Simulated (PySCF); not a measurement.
## Two runs on CO₂

System: CO₂.
Method of the first run: GIAO PBE0/STO-3G NMR shielding, non-relativistic, gas phase (PySCF 2.14.0).

The geometry comes from this level: PBE0-D3(BJ)/def2-SVP. Text and figures count atoms from 1; the logs count them from 0 in places.

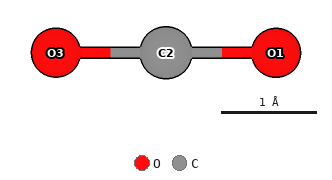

Fig. 1: The input geometry (ball-and-stick view, seen on its broad side; atoms are numbered from 1 in the order of the input).

The input, the first run:
```
{"job": {"kind": "nmr", "xc": "PBE0", "basis": "STO-3G", "pop": true}, "charge": 0, "multiplicity": 1}
O     -1.163910     0.112702     0.005409
C     -0.005428     0.071134    -0.006631
O      1.152937     0.029364    -0.018668
```

The first line tells a small driver script what to run in PySCF; the rest is the geometry in Å.

Launched with:
```bash
OMP_NUM_THREADS=1 python <driver script> task.json out
```

Hardware: 1 CPU thread, shared host.

Output (the first run):
```
coarse grid: 3264 points
cycle   1  E = -185.6490392279  dE =  8.769e-01  |g| = 7.930e-01  |ddm| = 2.856e+00
cycle   2  E = -185.5344519734  dE =  1.146e-01  |g| = 1.038e+00  |ddm| = 2.004e+00
cycle   3  E = -185.8321884358  dE = -2.977e-01  |g| = 4.436e-03  |ddm| = 1.154e+00
cycle   4  E = -185.8321970640  dE = -8.628e-06  |g| = 2.791e-03  |ddm| = 1.305e-02
final grid: 33624 points
cycle   5  E = -185.8069259371  dE =  1.786e-05  |g| = 1.171e-02  |ddm| = 2.203e-02
cycle   6  E = -185.8068455391  dE =  8.040e-05  |g| = 2.099e-02  |ddm| = 3.283e-02
cycle   7  E = -185.8069531168  dE = -1.076e-04  |g| = 5.965e-03  |ddm| = 2.457e-02
cycle   8  E = -185.8069626600  dE = -9.543e-06  |g| = 4.902e-05  |ddm| = 6.106e-03
cycle   9  E = -185.8069626607  dE = -6.251e-10  |g| = 4.314e-06  |ddm| = 6.982e-05
converged SCF energy = -185.8069626607

GIAO shielding tensors (ppm)
atom      isotropic    diamagn.    paramagn.     s11        s22        s33       span
  0 O      247.605     382.438    -134.833    166.882    166.882    409.051    242.168
  1 C      144.271     267.100    -122.830     73.899     73.899    285.014    211.114
  2 O      247.594     382.439    -134.845    166.865    166.865    409.051    242.186
```

For the second run the input was changed thus:
```diff
-"basis": "STO-3G"
+"basis": "6-31G"
```

What does this change do to the results?

The total energy of the second run is 1561.2 kcal/mol lower, which measures the change of settings and not a stability. The HOMO goes from −6.95 to −10.50 eV. The LUMO goes from 4.11 to 0.69 eV. Of all shieldings, the largest change is that of C2, by −66.5 ppm. The SCF takes 12 iterations against 9. The basis functions go from 15 to 27.

Output (the second run):
```
coarse grid: 3264 points
cycle   1  E = -188.1620399436  dE =  7.538e-01  |g| = 8.724e-01  |ddm| = 2.241e+00
cycle   2  E = -187.8903402616  dE =  2.717e-01  |g| = 1.497e+00  |ddm| = 1.503e+00
cycle   3  E = -188.3201268478  dE = -4.298e-01  |g| = 2.148e-02  |ddm| = 9.262e-01
cycle   4  E = -188.3201961691  dE = -6.932e-05  |g| = 7.196e-03  |ddm| = 1.994e-02
cycle   5  E = -188.3202083001  dE = -1.213e-05  |g| = 1.606e-03  |ddm| = 7.014e-03
cycle   6  E = -188.3202082216  dE =  7.845e-08  |g| = 1.687e-03  |ddm| = 1.770e-03
final grid: 33624 points
cycle   7  E = -188.2948226831  dE =  1.226e-05  |g| = 1.084e-02  |ddm| = 1.082e-02
cycle   8  E = -188.2947672930  dE =  5.539e-05  |g| = 2.024e-02  |ddm| = 1.816e-02
cycle   9  E = -188.2948424897  dE = -7.520e-05  |g| = 3.406e-03  |ddm| = 1.281e-02
cycle  10  E = -188.2948447283  dE = -2.239e-06  |g| = 7.222e-05  |ddm| = 2.112e-03
cycle  11  E = -188.2948447296  dE = -1.236e-09  |g| = 2.097e-05  |ddm| = 8.315e-05
cycle  12  E = -188.2948447297  dE = -9.561e-11  |g| = 4.923e-07  |ddm| = 1.935e-05
converged SCF energy = -188.2948447297

GIAO shielding tensors (ppm)
atom      isotropic    diamagn.    paramagn.     s11        s22        s33       span
  0 O      212.508     392.411    -179.903    111.569    111.570    414.387    302.817
  1 C       77.807     268.798    -190.991    -26.728    -26.728    286.877    313.605
  2 O      212.486     392.410    -179.923    111.536    111.536    414.387    302.852
```

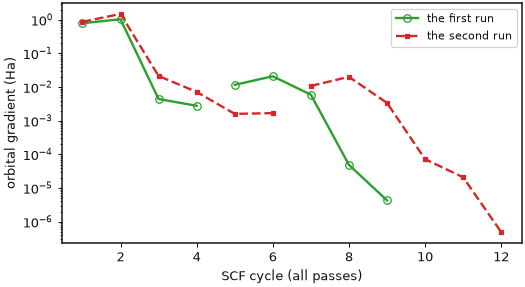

Fig. 2: Convergence of the two runs: orbital gradient against the SCF cycle. A break in a curve parts two SCF passes (coarse and final grid). The first run takes 9 cycles in all, and the second run takes 12.

The two runs side by side:

```tsv
quantity	the first run	the second run
outcome	converged	converged
total energy (hartree)	−185.806963	−188.294845
HOMO (eV)	−6.95	−10.50
LUMO (eV)	4.11	0.69
dipole moment (D)	0.00	0.00
shielding of O1 (ppm)	247.6	212.5
shielding of C2 (ppm)	144.3	77.8
shielding of O3 (ppm)	247.6	212.5
SCF iterations	9	12
basis functions	15	27
```

Wall times with 3 atoms in the input: PBE0/STO-3G NMR shielding, 0.46 s; PBE0/6-31G NMR shielding, 1.1 s. They ran on one thread of Intel Xeon Platinum 8488C. Each time covers all that its run computed. The machines were shared, so the times are rough.
